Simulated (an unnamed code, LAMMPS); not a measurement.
The Lowdin charge (valence less population) computed for liquid dimethyl carbonate at 300 K.

Method: Kohn-Sham DFT, PBE+D4, PAW (set soft_2), plane waves (unnamed code). Settings: cutoff 420 eV, 1×1×1 k-mesh, fixed occupations, threads 4, repeats 1×1×1. One k-point samples the zone, so gaps and level spacings can miss the band edges. The program's warnings: xc potential rough in thin density. The pressure of a single frame lacks the kinetic term. Only the Γ point is sampled in the main run, in a cell whose shortest periodic width is 11 Å.

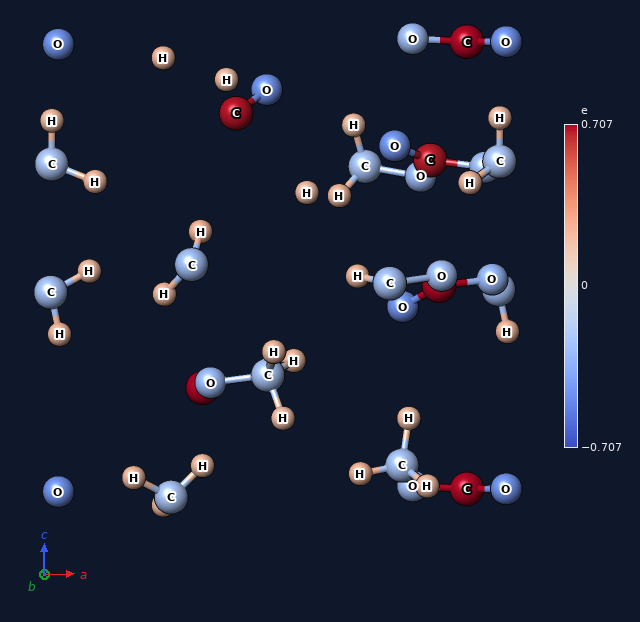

Atoms coloured by Lowdin charge (valence less population). Drawn is a slice 4 Å thick, seen along the normal of the ac plane. Bonds to atoms that aren't drawn are left out.

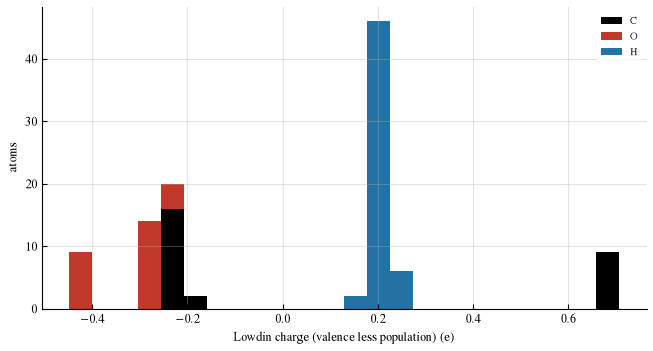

Lowdin charge (valence less population) as a stacked histogram.

**Question.** Describe the result.

Electrons move towards the most electronegative element, O, which turns negative. Of the Lowdin charge (valence less population) by atom, the largest in size is 0.707 e, on C63; means by element: C 0.083, O -0.320, H 0.202.

These charges lack the spilled electrons, 0.042 e an atom on average. Lowdin charge (valence less population) by element, in e:

```tsv
element	atoms	mean	spread (r.m.s.)	least	largest
C	27	0.083	0.434	-0.244	0.707
O	27	-0.320	0.080	-0.448	-0.246
H	54	0.202	0.015	0.177	0.233
```

The atoms farthest from the mean of their element:

```tsv
atom	x, y, z (Å)	Lowdin charge (valence less population) (e)
C63	3.60, 7.37, 2.64	0.707
C15	8.67, 10.46, 4.49	0.704
C75	4.11, 2.31, 4.41	0.704
C27	9.93, 6.99, 0.19	0.701
C51	8.78, 0.41, 0.63	0.700
C87	9.14, 5.29, 5.24	0.699
C39	4.26, 8.74, 8.08	0.695
C99	4.11, 3.27, 9.61	0.682
```

Measured cost of this study's runs, whether or not they are used above (H2CO, 108 atoms), on shared hosts:

| program | run | level | charge | k-mesh | cutoff | hardware | runs | wall time |
| --- | --- | --- | --- | --- | --- | --- | --- | --- |
| unnamed code | SCF and DOS | PBE+D4 | 0 | 1×1×1 | 420 eV | 4 threads of Arm Neoverse V2 | 2 | 13 to 14 s each |
| unnamed code | SCF and DOS | PBE+D4 | 0 | 2×2×2 | 420 eV | 4 threads of Arm Neoverse V2 | 1 | 93 s |
| unnamed code | SCF and DOS | PBE+D4 | 0 | 1×1×1 | 500 eV | 4 threads of Arm Neoverse V2 | 1 | 14 s |
| unnamed code | SCF and DOS | PBE+D4, low-accuracy support functions | 0 | 1×1×1 | 420 eV | 4 threads of Arm Neoverse V2 | 1 | 77 s |
| unnamed code | SCF and DOS (altered settings) | PBE+D4 | 0 | 1×1×1 | 300 eV | 4 threads of Arm Neoverse V2 | 1 | 8.2 s |
| unnamed code | SCF and DOS | – | 0 | 1×1×1 | 420 eV | 4 threads of Arm Neoverse V2 | 1 | 20 s |
| unnamed code | SCF and DOS | PBE+D4, spin-polarised | +1 | 1×1×1 | 420 eV | 4 threads of Arm Neoverse V2 | 1 | 52 s |

[Logs are printed without paths, hosts, clocks, repeated set-up lines and the standing remarks that a program may print on its own settings, such as how far it seeks lower states.]

[Hosts, paths, dates, database ids (printed as entryN), source tags and the programs' standing remarks are cut or masked in the printed files.]
